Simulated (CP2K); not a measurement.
# C 1s spectrum of carboxyoxirane

The C K edge of one free molecule of carboxyoxirane (C₃H₄O₃), computed by linear-response time-dependent DFT in CP2K (PBE with 45 % exact exchange, aug-cc-pVDZ basis) at a relaxed geometry; the core level is corrected by the GW2X method. Each line is drawn as a Gaussian of 0.4 eV full width. Dashed lines mark the ionisation thresholds.

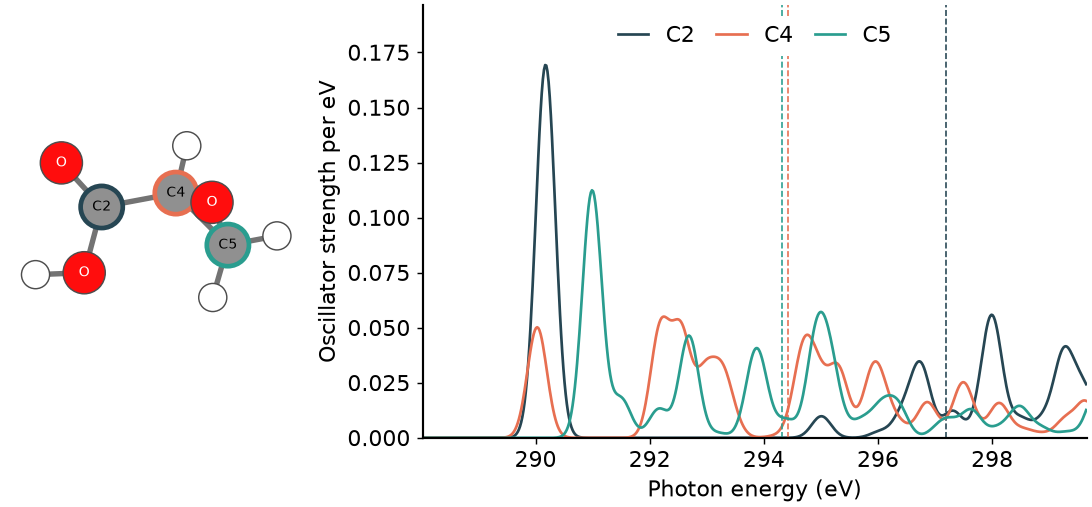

The first maxima lie at 290.0 eV for C4 (bonded to two C, O and H), 290.2 eV for C2 (bonded to C and two O) and 291.0 eV for C5 (bonded to C, O and two H). The level of C2 is the deepest: its ionisation energy, 297.2 eV, exceeds that of C5 by 2.9 eV. Against measured spectra such C 1s lines come out up to 2.5 eV too high, by how much varies from molecule to molecule. Vibrations aren't included. Past the threshold the finite basis replaces the continuum by separate lines, which shouldn't be read one by one.

Cost of the run (CP2K, core-level spectrum, PBEh(45%), all-electron, C3H4O3, 10 atoms, basis aug-cc-pVDZ): 25 s of wall time on 2 threads of Arm Neoverse V2, shared host.
